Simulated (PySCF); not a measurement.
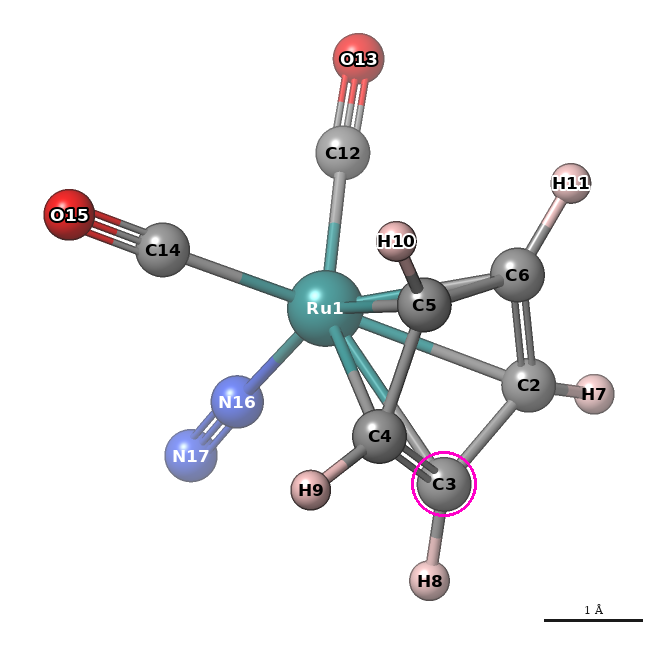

Orthographic view. Depth is shown by fading: the farther an atom, the more it takes the colour of the background. The species has charge +1 and is a spin singlet. The computed structure is the end point of a PBE0-D3(BJ)/def2-SVP optimisation. No frequency run is at hand to confirm it as a minimum.

Which atoms are bonded to the circled atom?

Answer. The circled atom is C3; it is bonded to Ru1, C2, C4, H8.

What is the shortest path along bonds from the circled atom to N17?

Answer. C3–Ru1–N16–N17, 3 bonds; through space the two are 3.92 Å apart.

Which atom is farthest from the viewer?

Answer. N17, 2.7 Å behind the mean position.

Of Ru1 and C5, which is nearer the viewer?

Answer. C5; the bond to Ru1 points away from the viewer, so it looks shorter than its 2.19 Å.

Timing: the PBE0-D3(BJ)/def2-SVP geometry optimisation behind this (17 atoms in its input) took 17 min of wall time on one thread of AMD EPYC, with a peak memory of 1.1 GiB. The host was shared with other jobs.
